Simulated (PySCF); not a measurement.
# AlH2(OiPr) (C$_{3}$H$_{9}$AlO): electronic structure

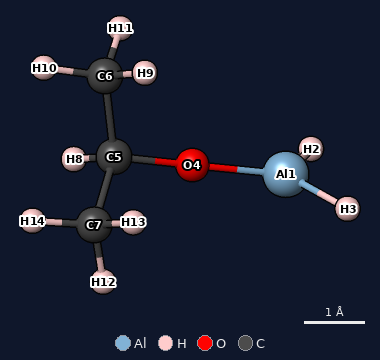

The molecule, with its atoms numbered as below. No frequency check shows the geometry to be a minimum.

Coordinates in Å:

```
Al1      2.0444   -0.0114    0.0897
H2       3.0196    0.6395   -0.8991
H3       2.5704   -0.6859    1.3629
O4       0.4390    0.0107   -0.2364
C5      -0.9509    0.0262   -0.4255
C6      -1.5486    1.2525    0.2594
C7      -1.5607   -1.2625    0.1199
H8      -1.1423    0.0868   -1.5063
H9      -1.3566    1.2029    1.3293
H10     -2.6209    1.2959    0.0891
H11     -1.0887    2.1564   -0.1340
H12     -1.0946   -2.1218   -0.3573
H13     -1.3861   -1.3242    1.1918
H14     -2.6300   -1.2848   -0.0735
```

Part 1: Bonding charge

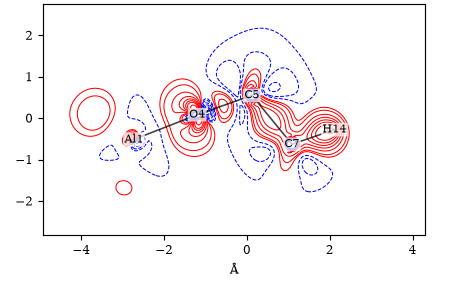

Deformation density (molecule less spherical, spin-averaged free atoms) in the plane of Al1, O4, C5, C7 and H14; contours at ±0.05 to ±0.8 e/Å³; solid red lines: gain, dashed blue lines: loss.

PySCF calculation, B3LYP/def2-SVP, gas phase; geometry: GFN2-xTB.

**How much density has each bond in this plane gained at its critical point, relative to the free atoms?**

C7–H14: +0.67 e/Å³ at the bond critical point (bond length 1.09 Å, Mayer order 1.0). C5–C7: +0.50 e/Å³ at the bond critical point (bond length 1.53 Å, Mayer order 1.1). O4–C5: +0.02 e/Å³ at the bond critical point (bond length 1.40 Å, Mayer order 0.9); up to 0.6 Å beside the axis the gain reaches +0.26 e/Å³. Al1–O4: −0.02 e/Å³ at the bond critical point (bond length 1.64 Å, Mayer order 1.2); up to 0.6 Å beside the axis the gain reaches +0.19 e/Å³. In all, 3.1 electrons gather in the regions of gain relative to the promolecule. A small or negative value marks a very polar bond, one between electron-rich atoms, whose free-atom densities already overlap strongly, a long bond to a heavier atom, or a closed-shell contact such as a hydrogen bond.

**Where do the Hirshfeld charges lie?**

The highest Hirshfeld charge is on Al1 (+0.54 e), the lowest on O4 (−0.27 e).

```tsv
atom	charge (e)
Al1	+0.54
H2	−0.18
H3	−0.18
O4	−0.27
C5	+0.07
C6	−0.11
C7	−0.11
H8	+0.03
H9	+0.04
H10	+0.04
H11	+0.04
H12	+0.04
H13	+0.04
H14	+0.04
```

Part 2: Local ionisation energy

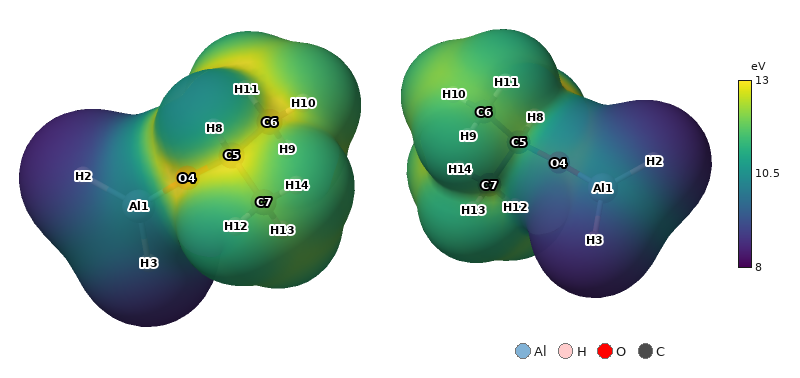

Average local ionisation energy on the surface of electron density 0.001 a.u. (back view left, front view right).

**Where are the most loosely bound electrons on this surface?**

The lowest value is 8.5 eV, 1.5 Å from H2. Further minima include 8.5 eV, 1.5 Å from H3; 10.4 eV, 1.4 Å from H8; 11.1 eV, 1.4 Å from H13, and at like points elsewhere. For comparison, the highest occupied orbital lies at −7.3 eV.

**What volume does the surface enclose, and what is the dipole moment?**

About 138 Å³; the dipole moment is 1.4 D.

Part 3: In an electric field

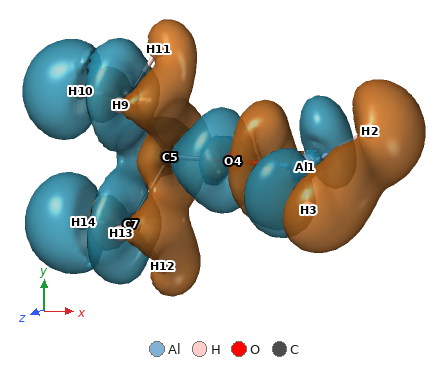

Change of the electron density in a uniform field of 0.41 V/Å, surfaces at ±0.002 e/Å³ (light blue: gain, orange: loss).

Level of theory: B3LYP/6-31G* (PySCF), at a geometry from GFN2-xTB. A basis without diffuse functions makes polarisabilities too small.

The field was applied in both directions; the picture shows the one opposite to the script's first.

**Along which Cartesian direction does the field point?**

Along +x: electrons gather on the −x side, against the field.

**How large is the response?**

The induced dipole is 1.41 D (along the field); α along this axis, from the fields in both directions, is 70 bohr³ (10.4 Å³).

The PySCF runs shown took 11 s and 21 s on 1 thread of Intel(R) Xeon(R) Platinum 8375C CPU @ 2.90GHz (Ice Lake), with other jobs on the host.
